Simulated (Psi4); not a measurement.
# CH2N2 (methanediimine) at SVWN5/def2-TZVP

Aim: the vertical singlet–triplet gap of CH2N2 (methanediimine) at SVWN5/def2-TZVP, from 2 runs. 

The calculation is run with Psi4 1.11.

3 further runs of the same task are left out: 3 set aside as unsound or not needed.

### 1 The structure to begin with

CH2N2: 5 atoms, total charge 0, spin state singlet. SMILES: `N=C=N`. Geometry: relaxed at PBE0-D4/def2-TZVP.

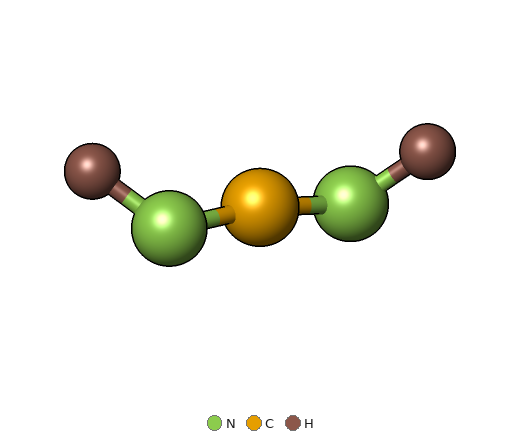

Viewed from a chosen angle; nitrogen green, carbon amber, hydrogen brown.

### 2 Energy and gradient at SVWN5/def2-TZVP

The input, ch2n2.xyz:

```xyz
5
CH2N2
N     -1.223010    -0.197100    -0.034990
C     -0.008090    -0.139620    -0.075660
N      1.197320    -0.245880    -0.204970
H     -1.767940     0.622550    -0.262140
H      1.801730    -0.039940     0.577760
```

The input, ch2n2.py:

```python
import psi4

psi4.set_memory('1600 MB')
psi4.set_num_threads(1)
psi4.set_output_file('psi4.out', False)

with open('ch2n2.xyz') as f:
    atoms = ''.join(f.readlines()[2:])
mol = psi4.geometry('0 1\n' + atoms + 'symmetry c1\nno_reorient\nno_com')

psi4.set_options({
    'basis': 'def2-TZVP',
    'puream': True,
    'e_convergence': 1e-09,
    'd_convergence': 1e-08,
    'scf_type': 'pk',
    'dft_radial_points': 99,
    'dft_spherical_points': 590,
})

E, wfn = psi4.gradient("scf", dft_functional={"name": "SVWN5", "x_functionals": {"LDA_X": {}}, "c_functionals": {"LDA_C_VWN": {}}}, return_wfn=True)
psi4.oeprop(wfn, "MULLIKEN_CHARGES", "WIBERG_LOWDIN_INDICES", "LOWDIN_CHARGES", title="SCF")
print('gradient / Eh bohr^-1')
print(E.np.round(6))
print(f'energy = {wfn.energy():.10f} Eh')
```

The run is started by

```sh
$ python ch2n2.py
```

psi4.out:

```text
[...]
  Running in c1 symmetry.
[...]
  Nuclear repulsion =   60.379960303227129
[...]
  Multiplicity = 1
[...]
  Nalpha       = 11
  Nbeta        = 11
[...]
    Number of basis functions: 105
[...]
   @RKS iter   1:  -147.21320450734777   -1.59112e-02   9.39171e-03 DIIS/ADIIS
[...]
   @RKS iter  11:  -147.61227458094783   -1.36708e-11   3.60682e-09 DIIS
[...]
    Orbital Energies [Eh]
    ---------------------
    Doubly Occupied:
       1A    -13.874005     2A    -13.873975     3A     -9.876614
       4A     -0.880485     5A     -0.823144     6A     -0.544524
       7A     -0.505393     8A     -0.377773     9A     -0.370768
      10A     -0.259951    11A     -0.259438
[...]
  @RKS Final Energy:  -147.61227458094783
   => Energetics <=
    Nuclear Repulsion Energy =             60.3799603032271293
    One-Electron Energy =                -319.9468330101997822
    Two-Electron Energy =                 130.6097736411100527
    DFT Exchange-Correlation Energy =     -18.6551755150852152
    Empirical Dispersion Energy =           0.0000000000000000
    VV10 Nonlocal Energy =                  0.0000000000000000
    Total Energy =                       -147.6122745809478261
[...]
 Multipole Moments:
 ------------------------------------------------------------------------------------
     Multipole            Electronic (a.u.)      Nuclear  (a.u.)        Total (a.u.)
 ------------------------------------------------------------------------------------
 L = 1.  Multiply by 2.5417464519 to convert [e a0] to [Debye]
 Dipole X            :          0.4088469           -0.3677029            0.0411440
 Dipole Y            :          7.0526956           -6.3418642            0.7108314
 Dipole Z            :          3.8206578           -3.4356355            0.3850223
 Magnitude           :                                                    0.8094543
[...]
  -Total Gradient:
     Atom            X                  Y                   Z
    ------   -----------------  -----------------  -----------------
       1       -0.002054326738     0.004618390803    -0.001040926793
       2        0.000077216243     0.001373986969     0.000746488593
       3        0.002415748640     0.001445444513     0.004319161253
       4        0.007011588834    -0.006104823678     0.001613194229
       5       -0.007450211248    -0.001332878989    -0.005637834316
[...]
  Mulliken Charges: (a.u.)
   Center  Symbol    Alpha    Beta     Spin     Total
       1     N     3.62178  3.62178  0.00000 -0.24357
       2     C     3.02366  3.02366  0.00000 -0.04732
       3     N     3.62179  3.62179  0.00000 -0.24359
       4     H     0.36638  0.36638  0.00000  0.26724
       5     H     0.36638  0.36638  0.00000  0.26723
   Total alpha = 11.00000, Total beta = 11.00000, Total charge =  0.00000
  Lowdin Charges: (a.u.)
   Center  Symbol    Alpha    Beta     Spin     Total
       1     N     3.50645  3.50645  0.00000 -0.01291
[...]
```

On the terminal:

```text
gradient / Eh bohr^-1
[[-2.054e-03  4.618e-03 -1.041e-03]
 [ 7.700e-05  1.374e-03  7.460e-04]
 [ 2.416e-03  1.445e-03  4.319e-03]
 [ 7.012e-03 -6.105e-03  1.613e-03]
 [-7.450e-03 -1.333e-03 -5.638e-03]]
energy = -147.6122745809 Eh
```

It took 12 s on 1 thread of Intel Xeon 6975P-C (Granite Rapids), shared host; peak memory 0.63 GiB.

### 3 The triplet: a single-point energy at USVWN5/def2-TZVP

The input, job.dat:

```
memory 1600 mb

molecule {
  0 3
  N     -2.31115395    -0.37246502    -0.06612152
  C     -0.01528788    -0.26384356    -0.14297668
  N      2.26260688    -0.46464586    -0.38733716
  H     -3.34092240     1.17644900    -0.49537281
  H      3.40477625    -0.07547566     1.09180817
  units au
  symmetry c1
  no_reorient
  no_com
}

set globals {
  basis                def2-TZVP
  reference            uks
  puream               true
  e_convergence        1e-09
  d_convergence        1e-08
  scf_type             pk
  dft_radial_points    99
  dft_spherical_points 590
  maxiter              100
}

energy_value, wavefunction = energy('scf', dft_functional={"name": "SVWN5", "x_functionals": {"LDA_X": {}}, "c_functionals": {"LDA_C_VWN": {}}}, return_wfn=True)
oeprop(wavefunction, 'QUADRUPOLE', 'MAYER_INDICES', 'MULLIKEN_CHARGES', title='SCF')
```

The run is started by

```sh
$ psi4 -i job.dat -o job.out -n 1
```

job.out:

```text
[...]
  Running in c1 symmetry.
[...]
  Nuclear repulsion =   60.379960346699470
[...]
  Multiplicity = 3
[...]
  Nalpha       = 12
  Nbeta        = 10
[...]
    Number of basis functions: 105
[...]
   @UKS iter   1:  -147.02357766570364    1.73716e-01   8.37642e-03 DIIS/ADIIS
[...]
   @UKS iter  30:  -147.38870070291813   -1.70530e-12   2.73022e-09 DIIS
[...]
   @S^2 Observed:                2.001999931E+00
[...]
    Orbital Energies [Eh]
    ---------------------
    Alpha Occupied:
       1A    -13.909885     2A    -13.909853     3A     -9.829676
       4A     -0.897698     5A     -0.844890     6A     -0.559940
       7A     -0.520566     8A     -0.410256     9A     -0.384712
      10A     -0.310745    11A     -0.284720    12A     -0.042459
    Alpha Virtual:
      13A     -0.026999    14A     -0.007782    15A      0.037222
      16A      0.111828    17A      0.166329    18A      0.184323
      19A      0.229339    20A      0.267670    21A      0.274104
      22A      0.286572    23A      0.358262    24A      0.374292
      25A      0.396852    26A      0.412094    27A      0.424453
[...]
  @UKS Final Energy:  -147.38870070291813
   => Energetics <=
    Nuclear Repulsion Energy =             60.3799603466994697
    One-Electron Energy =                -319.5564311571847611
    Two-Electron Energy =                 130.4573514646738204
    DFT Exchange-Correlation Energy =     -18.6695813571066758
    Empirical Dispersion Energy =           0.0000000000000000
    VV10 Nonlocal Energy =                  0.0000000000000000
    Total Energy =                       -147.3887007029181291
[...]
 Multipole Moments:
 ------------------------------------------------------------------------------------
     Multipole            Electronic (a.u.)      Nuclear  (a.u.)        Total (a.u.)
 ------------------------------------------------------------------------------------
 L = 1.  Multiply by 2.5417464519 to convert [e a0] to [Debye]
 Dipole X            :          0.3891476           -0.3677029            0.0214447
 Dipole Y            :          6.6997560           -6.3418642            0.3578918
 Dipole Z            :          3.6302686           -3.4356355            0.1946331
 Magnitude           :                                                    0.4079565
 L = 2.  Multiply by 1.3450342976 to convert [e a0^2] to [Debye ang]
 Quadrupole XX       :       -108.4985234           95.9814234          -12.5171000
 Quadrupole XY       :          4.2984120           -5.4966093           -1.1981973
[...]
  Mulliken Charges: (a.u.)
   Center  Symbol    Alpha    Beta     Spin     Total
       1     N     3.88201  3.25131  0.63070 -0.13332
       2     C     3.35009  2.81181  0.53827 -0.16190
       3     N     3.88241  3.25108  0.63132 -0.13349
       4     H     0.44297  0.34282  0.10014  0.21421
       5     H     0.44253  0.34297  0.09956  0.21450
   Total alpha = 12.00000, Total beta = 10.00000, Total charge =  0.00000
  Mayer Bond Indices:
  Total Bond Index:
[...]
```

It took 24 s on 1 thread of Intel Xeon 6975P-C (Granite Rapids), shared host; peak memory 0.64 GiB.

### 4 Results

Level: SVWN5/def2-TZVP.

```
                                        quantity          value
                           singlet: total energy  -147.61227 Eh
                          singlet: dipole moment         2.06 D
                            singlet: HOMO energy       -7.06 eV
                            singlet: LUMO energy       -0.53 eV
                          singlet: HOMO–LUMO gap        6.53 eV
               singlet: largest force on an atom     0.485 eV/Å
                           triplet: total energy  -147.38870 Eh
                          triplet: dipole moment         1.04 D
     triplet: HOMO energy (highest over α and β)       -1.16 eV
                                   triplet: ⟨S²⟩          2.002
vertical energy of the triplet above the singlet       6.084 eV
```

**Reading.** At this shape the triplet lies 6.08 eV (140 kcal/mol) above the singlet. The largest force (singlet) is 0.49 eV/Å: the shape isn't a stationary point for this species at this level.
